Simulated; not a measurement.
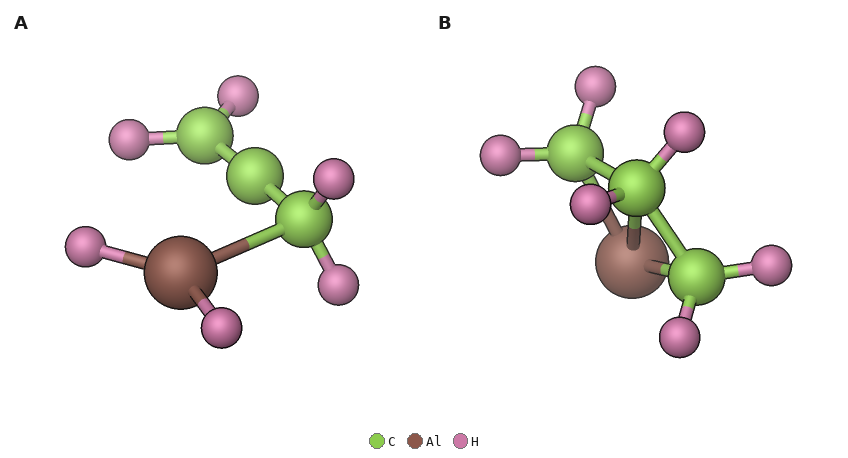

2 stationary structures of one formula. State: charge +1, singlet. Geometries: PBE0-D4/def2-TZVP. Electronic energies: RHF-CCSD(T) (frozen core)/def2-TZVPP, without zero-point energy. No frequency run is at hand to confirm each as a minimum. Each is one conformer, not always the lowest.

**Rank them by energy, lowest first.**

B is lowest; A lies 0.926 eV above it.

Give E(B) − E(A) in eV at these levels too: B3LYP-D4/def2-TZVPP; PBE-D4/def2-TZVPP; PBE0-D4/def2-TZVPP; RHF-CCSD(T) (frozen core)/def2-TZVPP; ωB97M-V/def2-TZVPP; r2SCAN-D4/def2-TZVPP; PBE0-D4/def2-TZVP.

```json
{"level": "B3LYP-D4/def2-TZVPP", "E(B) − E(A) (eV)": "−0.794"}
{"level": "PBE-D4/def2-TZVPP", "E(B) − E(A) (eV)": "−1.094"}
{"level": "PBE0-D4/def2-TZVPP", "E(B) − E(A) (eV)": "−1.096"}
{"level": "RHF-CCSD(T) (frozen core)/def2-TZVPP", "E(B) − E(A) (eV)": "−0.926"}
{"level": "ωB97M-V/def2-TZVPP", "E(B) − E(A) (eV)": "−0.920"}
{"level": "r2SCAN-D4/def2-TZVPP", "E(B) − E(A) (eV)": "−0.993"}
{"level": "PBE0-D4/def2-TZVP", "E(B) − E(A) (eV)": "−1.079"}
```

Run times: 14 timed runs behind this (inputs of 10 atoms) needed 2.4 to 68 s of wall time each (median 4.9 s), on 2 threads of Arm Neoverse V2. For example: PBE-D4/def2-TZVPP (2 runs), 2.4 to 2.5 s each; CCSD(T)/def2-TZVPP (2 runs), 66 to 68 s each. This isn't a like-for-like benchmark. The hosts were shared, and the program was a development build.
